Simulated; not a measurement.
Single-point calculation of GeBNH9F

- system: GeBNH9F, SMILES [F][GeH3].[BH3-][NH3+]
- method: HF/def2-TZVPD, RHF

The geometry comes from this level: GFN2-xTB.

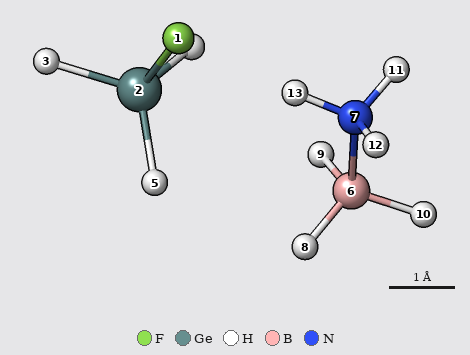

Figure 1. The structure (ball-and-stick view, seen at a tilt; atoms are numbered from 1 in the order of the input). Sticks mark near contacts. Bond lengths as drawn: B–H 1.19 to 1.21 Å, B–N 1.64 Å, F–Ge 1.77 Å, Ge–H 1.48 to 1.50 Å and H–N 1.01 Å.

## Results in brief

| quantity | value |
| --- | --- |
| outcome | converged |
| total energy | −2259.280770 hartree |
| basis functions | 249 |
| SCF solution under orbital rotations | stable |
| hardware | 1 thread of Intel Xeon @ 2.50GHz (Skylake/Cascade Lake), 189 GiB of memory available, shared host |
| wall time | 11 s |
| peak memory | 0.52 GiB |

## Input
```yaml
crystal:
  periodic: [false, false, false]
  atoms:
    - {symbol: F, position_ang: [1.727930, -1.099200, 0.291500]}
    - {symbol: Ge, position_ang: [1.174120, -1.453490, -1.355740]}
    - {symbol: H, position_ang: [2.393660, -2.128940, -1.915710]}
    - {symbol: H, position_ang: [0.040890, -2.387120, -1.103340]}
    - {symbol: H, position_ang: [0.878230, -0.108930, -1.903190]}
    - {symbol: B, position_ang: [-1.216040, 1.005160, 0.067960]}
    - {symbol: N, position_ang: [-0.343680, 0.803350, 1.438210]}
    - {symbol: H, position_ang: [-0.585620, 1.745540, -0.624840]}
    - {symbol: H, position_ang: [-1.309640, -0.094360, -0.419090]}
    - {symbol: H, position_ang: [-2.269280, 1.453840, 0.391970]}
    - {symbol: H, position_ang: [-0.860220, 0.213390, 2.079920]}
    - {symbol: H, position_ang: [-0.158090, 1.703530, 1.864540]}
    - {symbol: H, position_ang: [0.527750, 0.347230, 1.187800]}
basis:
  gaussian: {orbitals: def2-TZVPD}
hamiltonian: {xc: hf}
```

Run as:
```bash
dft run run.yaml --threads 1 --pin off --max-ram 2610MiB --events-out events.jsonl --progress --plain --runs-dir runs
```

## The program's output
```
Functional definition: HF
  name "HF"
  exchange = exact_x
  correlation = 0
1622 factors; their error is unknown
mean field evaluation 1: about -61473.5149 eV, gradient 4.0e1 eV
mean field evaluation 2: about -61476.3829 eV, gradient 2.3e1 eV
mean field evaluation 4: about -61477.1575 eV, gradient 1.1e0 eV
mean field evaluation 8: about -61478.1614 eV, gradient 6.7e-1 eV
mean field -61478.16167564 eV, -2259.2807701850 hartree, gradient 4.4e-5 eV, S^2 0.000000; 0 other end points of the search recorded, 0 dependent functions left out
reference -61478.16167564 eV, -2259.2807701850 hartree; 31, 31 occupied and 218, 218 virtual orbitals, 1622 factors
Total energy: -61478.16167564 eV, -2259.2807701850 hartree
```
